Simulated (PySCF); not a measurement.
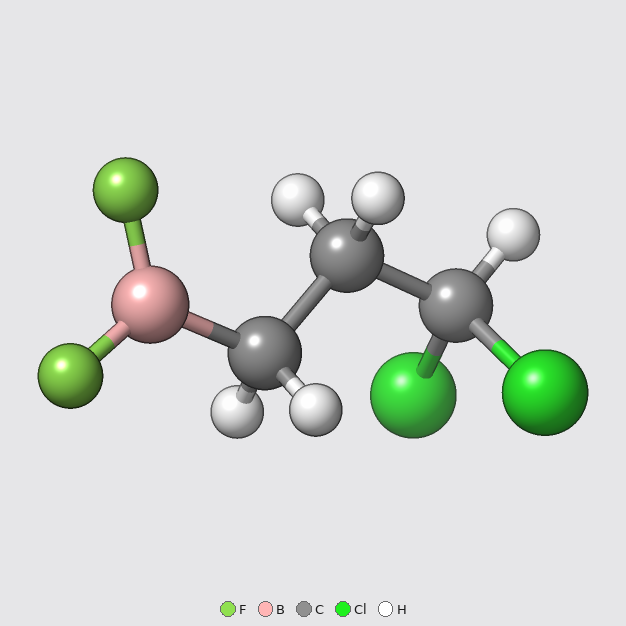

The computed structure is the end point of a GFN2-xTB optimisation. No frequency run is at hand to confirm it as a minimum. Level of theory: ωB97X-D/def2-SVPD, gas phase (PySCF 2.14.0). Excitations: vertical, linear response.

What does the calculation give?

The species is C₃H₅BCl₂F₂ (`FB(F)CCC(Cl)Cl`).
- dipole moment: 1.43 D
- HOMO energy (Kohn–Sham orbital): −10.76 eV
- LUMO energy (Kohn–Sham orbital): 1.47 eV
- HOMO–LUMO gap: 12.24 eV
- mean static polarisability: 75.8 bohr³
- lowest vertical singlet excitation: 7.20 eV
- its oscillator strength: 0.001
- brightest of the 8 lowest singlets: 8.67 eV
- its oscillator strength: 0.05

The geometry is semi-empirical. Around B such bond lengths and angles can be off by a tenth of an ångström or more and by several degrees, and values that hang on the shape move with them.

Time and hardware: the TDDFT wB97X-D/def2-SVPD run behind this (13 atoms in its input) took 98 s (wall time) on one thread of Arm Neoverse N1, with a peak memory of 0.9 GiB. The host was shared with other jobs.
